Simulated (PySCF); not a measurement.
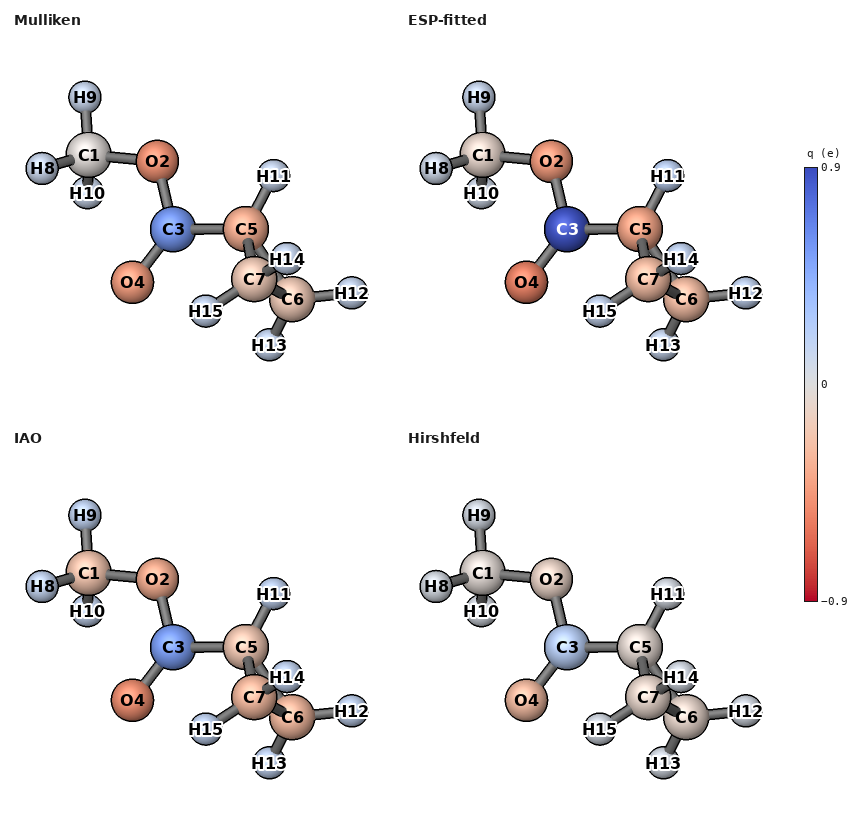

Atomic charges of one calculation by 4 schemes, on one colour scale. Computed geometry: GFN2-xTB optimisation. No frequency run is at hand to confirm it as a minimum. Computed with PBE0/pcSseg-1 (PySCF 2.14.0).

On which atom do the schemes disagree most?

On C3 (from 0.21 to 0.86 e).

List the charges (e), one line for each set of equivalent atoms.

| atom | Mulliken | ESP-fitted | IAO | Hirshfeld |
| --- | --- | --- | --- | --- |
| C1 | −0.03 | −0.08 | −0.21 | −0.04 |
| O2 | −0.47 | −0.43 | −0.34 | −0.10 |
| C3 | 0.55 | 0.86 | 0.52 | 0.21 |
| O4 | −0.43 | −0.54 | −0.49 | −0.26 |
| C5 | −0.34 | −0.39 | −0.20 | −0.06 |
| C6, C7 | −0.17 | −0.26 | −0.28 | −0.08 |
| H8, H10 | 0.12 | 0.09 | 0.15 | 0.05 |
| H9 | 0.13 | 0.12 | 0.16 | 0.05 |
| H11 | 0.13 | 0.19 | 0.16 | 0.05 |
| H12, H14 | 0.14 | 0.16 | 0.16 | 0.05 |
| H13, H15 | 0.15 | 0.14 | 0.16 | 0.05 |

The PBE0/pcSseg-1 NMR shielding run behind this (15 atoms in its input) took 40 s of wall time on one thread (processor not recorded).
